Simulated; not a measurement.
# Atomic motion in the optical modes of HfTe₂

A single layer of HfTe₂ with a hexagonal cell, 3.6 Å from its lowest to its highest nuclei; a = 3.880 Å in the plane. Drawn are three of the zone-centre modes. The arrows give direction and relative size of each atom's displacement. Modes computed with PBEsol by linear response (a plane-wave cutoff of 420 eV and 12 × 12 × 1 k-points).

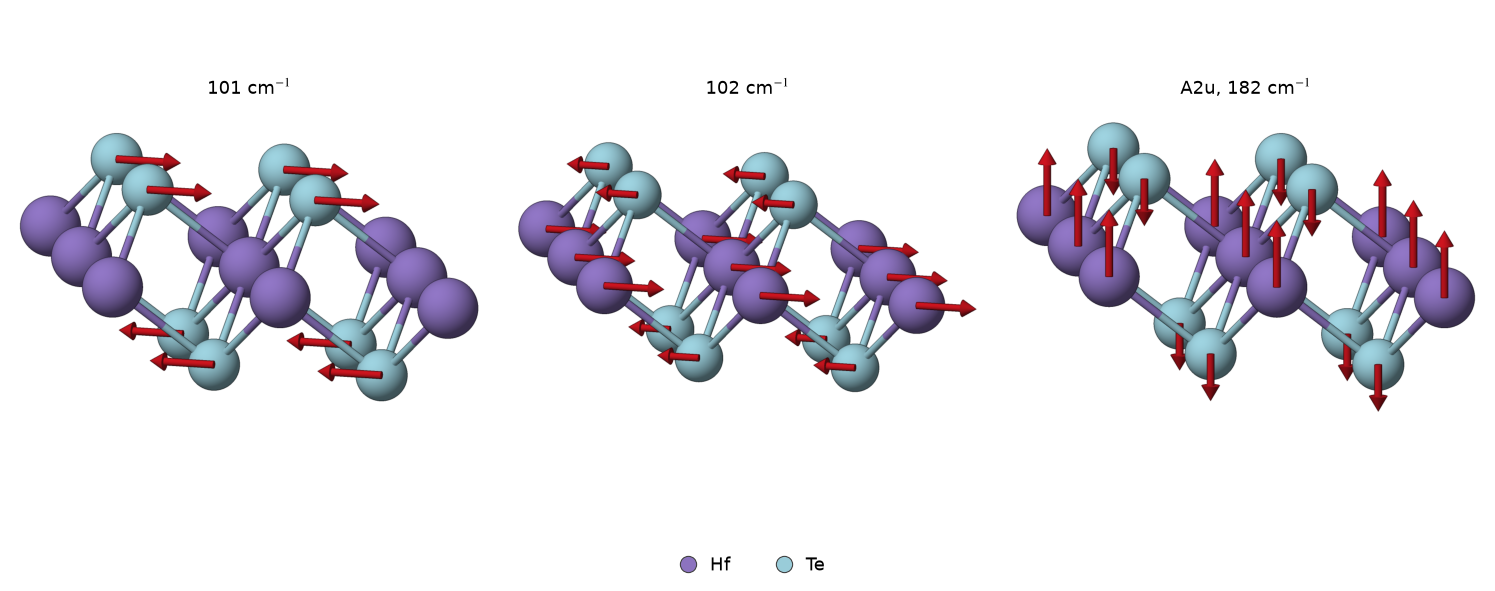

- The mode at 101 cm⁻¹ is twofold, so the motion can also point elsewhere; in it only Te atoms move.
- The mode at 102 cm⁻¹ is twofold, so the motion can also point elsewhere; in it Hf has 59 % of the kinetic energy.
- The A2u mode at 182 cm⁻¹: Hf has 59 % of the kinetic energy.

Cost of the run (DFPT phonons, PBEsol, HfTe2, 3 atoms, k-mesh 12×12×1, cutoff 420 eV): 2.3 min of wall time on 4 threads of Arm Neoverse V1, shared host.
